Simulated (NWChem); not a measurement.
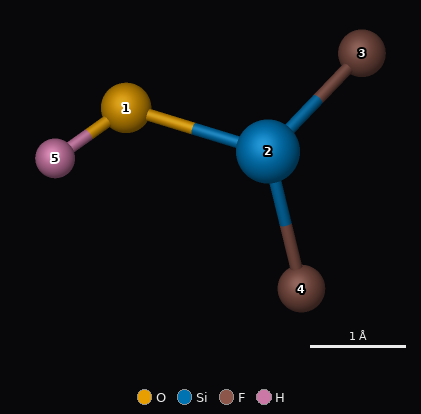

**Figure 1.** The structure as given in the input (ball-and-stick view, seen on its broad side; atoms are numbered from 1 in the order of the input).

**Run report: SiHOF$_{2}$, energy and gradient calculation**

The run: energy and gradient calculation of SiHOF$_{2}$, multiplicity 2. Method and program: HF/cc-pVDZ, UHF (NWChem 7.3.0).

The geometry comes from this level: PBE0-D4/def2-TZVP.

Input file
```
start calc
memory stack 880 mb heap 220 mb global 1100 mb
charge 0

geometry units angstrom noautosym nocenter noautoz
  O      0.144800     1.087900    -0.214100
  Si    -0.086900    -0.365800     0.478600
  F      1.362100    -0.934000     0.772500
  F     -0.797000    -1.371300    -0.531000
  H     -0.623100     1.583200    -0.506000
end

basis spherical bse
  * library cc-pVDZ
end

scf
  doublet
  uhf
  thresh 0.0001
  maxiter 80
  noprint "final vectors analysis"
end

task scf gradient
```

Command:
```bash
nwchem calc.nw > calc.out
```

The program's output
```
Northwest Computational Chemistry Package (NWChem) 7.3.0
             --------------------------------------------------------

           Job information
           ---------------

    nwchem branch   = 7.3.0
    use scalapack   = T
    input           = calc.nw
    prefix          = calc.
    data base       = ./calc.db
    status          = startup
    nproc           =        1

           Memory information
           ------------------

    heap     =     28835834 doubles =      220.0 Mbytes
    stack    =    115343359 doubles =      880.0 Mbytes
    global   =    144179200 doubles =     1100.0 Mbytes (distinct from heap & stack)
    total    =    288358393 doubles =     2200.0 Mbytes
    verify   = yes
    hardfail = no

           Directory information
           ---------------------

  0 permanent = .
  0 scratch   = .

                                NWChem Input Module
                                -------------------

 Scaling coordinates for geometry "geometry" by  1.889725989
 (inverse scale =  0.529177249)

                             Geometry "geometry" -> ""
                             -------------------------

 Output coordinates in angstroms (scale by  1.889725989 to convert to a.u.)

  No.       Tag          Charge          X              Y              Z
 ---- ---------------- ---------- -------------- -------------- --------------
    1 O                    8.0000     0.14480000     1.08790000    -0.21410000
    2 Si                  14.0000    -0.08690000    -0.36580000     0.47860000
    3 F                    9.0000     1.36210000    -0.93400000     0.77250000
    4 F                    9.0000    -0.79700000    -1.37130000    -0.53100000
    5 H                    1.0000    -0.62310000     1.58320000    -0.50600000

      Atomic Mass
      -----------

      O                 15.994910
      Si                27.976930
      F                 18.998400
      H                  1.007825

 Effective nuclear repulsion energy (a.u.)     177.1093002900

            Nuclear Dipole moment (a.u.)
            ----------------------------
        X                 Y               Z
 ---------------- ---------------- ----------------
     8.3234870893   -29.4466552170    12.5763154266

            XYZ format geometry
            -------------------
     5
 geometry
 O                     0.14480000     1.08790000    -0.21410000
 Si                   -0.08690000    -0.36580000     0.47860000
 F                     1.36210000    -0.93400000     0.77250000
 F                    -0.79700000    -1.37130000    -0.53100000
 H                    -0.62310000     1.58320000    -0.50600000

 ==============================================================================
                                internuclear distances
 ------------------------------------------------------------------------------
       center one      |      center two      | atomic units |  angstroms
 ------------------------------------------------------------------------------
    2 Si               |   1 O                |     3.07437  |     1.62689
    3 F                |   2 Si               |     2.99319  |     1.58393
    4 F                |   2 Si               |     3.00850  |     1.59203
    5 H                |   1 O                |     1.81276  |     0.95927
 ------------------------------------------------------------------------------
                         number of included internuclear distances:          4
 ==============================================================================

 ==============================================================================
                                 internuclear angles
 ------------------------------------------------------------------------------
        center 1       |       center 2       |       center 3       |  degrees
 ------------------------------------------------------------------------------
    2 Si               |   1 O                |   5 H                |   118.48
    1 O                |   2 Si               |   3 F                |   105.62
    1 O                |   2 Si               |   4 F                |   110.97
    3 F                |   2 Si               |   4 F                |   107.41
 ------------------------------------------------------------------------------
                            number of included internuclear angles:          4
 ==============================================================================

 Summary of "ao basis" -> "" (spherical)
 ------------------------------------------------------------------------------
       Tag                 Description            Shells   Functions and Types
 ---------------- ------------------------------  ------  ---------------------
 *                          cc-pVDZ                   on all atoms

                      Basis "ao basis" -> "ao basis" (spherical)
                      -----
  [basis functions not shown]

 Summary of "ao basis" -> "ao basis" (spherical)
 ------------------------------------------------------------------------------
       Tag                 Description            Shells   Functions and Types
 ---------------- ------------------------------  ------  ---------------------
 O                          cc-pVDZ                  6       14   3s2p1d
 Si                         cc-pVDZ                  8       18   4s3p1d
 F                          cc-pVDZ                  6       14   3s2p1d
 H                          cc-pVDZ                  3        5   2s1p

                                 NWChem SCF Module
                                 -----------------

  ao basis        = "ao basis"
  functions       =    65
  atoms           =     5
  alpha electrons =    21
  beta  electrons =    20
  charge          =   0.00
  wavefunction    = UHF
  input vectors   = atomic
  output vectors  = ./calc.movecs
  use symmetry    = F
  symmetry adapt  = F

 Summary of "ao basis" -> "ao basis" (spherical)
 ------------------------------------------------------------------------------
       Tag                 Description            Shells   Functions and Types
 ---------------- ------------------------------  ------  ---------------------
 O                          cc-pVDZ                  6       14   3s2p1d
 Si                         cc-pVDZ                  8       18   4s3p1d
 F                          cc-pVDZ                  6       14   3s2p1d
 H                          cc-pVDZ                  3        5   2s1p

 Forming initial guess at       0.1s

      Superposition of Atomic Density Guess
      -------------------------------------

 Sum of atomic energies:        -562.86595040

      Non-variational initial energy
      ------------------------------

 Total energy =    -563.583069
 1-e energy   =   -1134.850518
 2-e energy   =     394.158149
 HOMO         =      -0.169703
 LUMO         =       0.099663

 Starting SCF solution at       0.7s

 ----------------------------------------------
         Quadratically convergent UHF

 Convergence threshold     :          1.000E-04
 Maximum no. of iterations :           80
 Integral*density screening:          1.000E-07
 ----------------------------------------------

              iter       energy          gnorm     gmax       time
             ----- ------------------- --------- --------- --------
                 1     -563.2828414616  9.00D-01  1.91D-01      1.6
                 2     -563.3668269272  2.22D-01  5.08D-02      3.3
                 3     -563.3783753399  1.01D-02  2.02D-03      6.6
                 4     -563.3784045922  8.90D-05  3.09D-05     11.6

       Final UHF  results
       ------------------

         Total SCF energy =   -563.378404592237
      One electron energy =  -1136.405513304293
      Two electron energy =    395.917808422105
 Nuclear repulsion energy =    177.109300289951

                       Sz =      0.5000
                 Sz(Sz+1) =      0.7500
                      S^2 =      0.7529

        Time for solution =     10.9s

          Final alpha eigenvalues
          -----------------------

              1
    1  -68.9115
    2  -26.3076
    3  -26.3059
    4  -20.5969
    5   -6.2504
    6   -4.3594
    7   -4.3549
    8   -4.3540
    9   -1.6239
   10   -1.6035
   11   -1.3867
   12   -0.8217
   13   -0.7479
   14   -0.7243
   15   -0.7036
   16   -0.6775
   17   -0.6631
   18   -0.6467
   19   -0.6066
   20   -0.5576
   21   -0.3921
   22    0.1606
   23    0.1860
   24    0.2039
   25    0.2751
   26    0.3852
   27    0.4923
   28    0.5002
   29    0.5140
   30    0.6010
   31    0.6437

          Final beta eigenvalues
          ----------------------

              1
    1  -68.9052
    2  -26.3035
    3  -26.3022
    4  -20.5915
    5   -6.2396
    6   -4.3509
    7   -4.3502
    8   -4.3407
    9   -1.6120
   10   -1.5916
   11   -1.3707
   12   -0.8030
   13   -0.7350
   14   -0.7078
   15   -0.6820
   16   -0.6684
   17   -0.6530
   18   -0.6433
   19   -0.5771
   20   -0.5462
   21    0.0479
   22    0.1777
   23    0.2226
   24    0.2362
   25    0.2876
   26    0.4520
   27    0.5134
   28    0.5200
   29    0.5344
   30    0.6327
   31    0.6691

 center of mass
 --------------
 x =   0.22758043 y =  -0.79788462 z =   0.31982783

 moments of inertia (a.u.)
 ------------------
         301.483285357518         -11.527545657897         -89.268963096140
         -11.527545657897         245.573101633446          12.052974580565
         -89.268963096140          12.052974580565         391.950757068465

  Mulliken analysis of the total density
  --------------------------------------

    Atom       Charge   Shell Charges
 -----------   ------   -------------------------------------------------------
    1 O    8     8.46   2.00  0.82  0.88  2.86  1.89  0.01
    2 Si  14    12.90   2.00  2.01  0.66  0.29  6.00  1.07  0.32  0.55
    3 F    9     9.42   2.00  0.89  1.03  3.34  2.16  0.00
    4 F    9     9.43   2.00  0.89  1.03  3.34  2.17  0.00
    5 H    1     0.79   0.66  0.05  0.08

  Mulliken analysis of the alpha density
  --------------------------------------

    Atom       Charge   Shell Charges
 -----------   ------   -------------------------------------------------------
    1 O    8     4.26   1.00  0.41  0.44  1.47  0.94  0.00
    2 Si  14     6.88   1.00  1.00  0.41  0.28  3.00  0.67  0.22  0.30
    3 F    9     4.73   1.00  0.45  0.51  1.69  1.07  0.00
    4 F    9     4.73   1.00  0.45  0.51  1.69  1.08  0.00
    5 H    1     0.39   0.33  0.02  0.04

   Mulliken analysis of the beta density
   -------------------------------------

    Atom       Charge   Shell Charges
 -----------   ------   -------------------------------------------------------
    1 O    8     4.19   1.00  0.41  0.44  1.39  0.95  0.00
    2 Si  14     6.01   1.00  1.00  0.25  0.01  3.00  0.40  0.09  0.25
    3 F    9     4.69   1.00  0.44  0.52  1.65  1.08  0.00
    4 F    9     4.70   1.00  0.44  0.52  1.64  1.09  0.00
    5 H    1     0.40   0.33  0.03  0.04

   Mulliken analysis of the spin density
   -------------------------------------

    Atom       Charge   Shell Charges
 -----------   ------   -------------------------------------------------------
    1 O    8     0.07   0.00  0.01 -0.00  0.07 -0.01 -0.00
    2 Si  14     0.87  -0.00 -0.00  0.16  0.27  0.00  0.27  0.13  0.04
    3 F    9     0.03   0.00  0.00 -0.00  0.04 -0.01  0.00
    4 F    9     0.03   0.00  0.01 -0.00  0.05 -0.01  0.00
    5 H    1    -0.01  -0.00 -0.00  0.00

       Multipole analysis of the density wrt the origin
       ------------------------------------------------

     L   x y z        total         alpha         beta         nuclear
     -   - - -        -----         -----         ----         -------
     0   0 0 0     -0.000000    -21.000000    -20.000000     41.000000

     1   1 0 0     -0.889855     -4.161980     -5.051363      8.323487
     1   0 1 0      0.702293     15.370732     14.778216    -29.446655
     1   0 0 1      0.216773     -7.175070     -5.184472     12.576315

     2   2 0 0    -21.754470    -53.341927    -50.819998     82.407455
     2   1 1 0     -1.884539      0.320278      0.990264     -3.195081
     2   1 0 1     -0.838793    -22.288971    -24.130436     45.580614
     2   0 2 0    -21.032082    -80.607994    -78.350896    137.926809
     2   0 1 1     -1.216037      9.109653      7.728373    -18.054062
     2   0 0 2    -20.091149    -33.909442    -28.098907     41.917200

                              NWChem Gradients Module
                              -----------------------

  wavefunction    =   UHF

                         UHF ENERGY GRADIENTS

    atom               coordinates                        gradient
                 x          y          z           x          y          z
   1 O       0.273632   2.055833  -0.404590    0.011790  -0.019443   0.010543
   2 Si     -0.164217  -0.691262   0.904423    0.013499  -0.012801  -0.017785
   3 F       2.573996  -1.765004   1.459813   -0.023841   0.010373  -0.004934
   4 F      -1.506112  -2.591381  -1.003444    0.010736   0.015269   0.015995
   5 H      -1.177488   2.991814  -0.956201   -0.012184   0.006603  -0.003820

                 ----------------------------------------
                 |  Time  |  1-e(secs)   |  2-e(secs)   |
                 ----------------------------------------
                 |  CPU   |       0.00   |       6.27   |
                 ----------------------------------------
                 |  WALL  |       0.00   |       6.27   |
                 ----------------------------------------

 Task  times  cpu:       17.9s     wall:       17.9s
 Total times  cpu:       17.9s     wall:       17.9s
```

Key numbers

| quantity | value |
| --- | --- |
| outcome | converged |
| total energy | −563.378405 hartree |
| basis functions | 65 |
| largest force | 1.361 eV/Å |
| ⟨S²⟩ | 0.753 |
| dipole moment | 2.93 D |
| hardware | 1 thread of AMD EPYC (Zen 3), 16 GiB of memory available, shared host |
| wall time | 19 s |
| peak memory | 0.1 GiB |
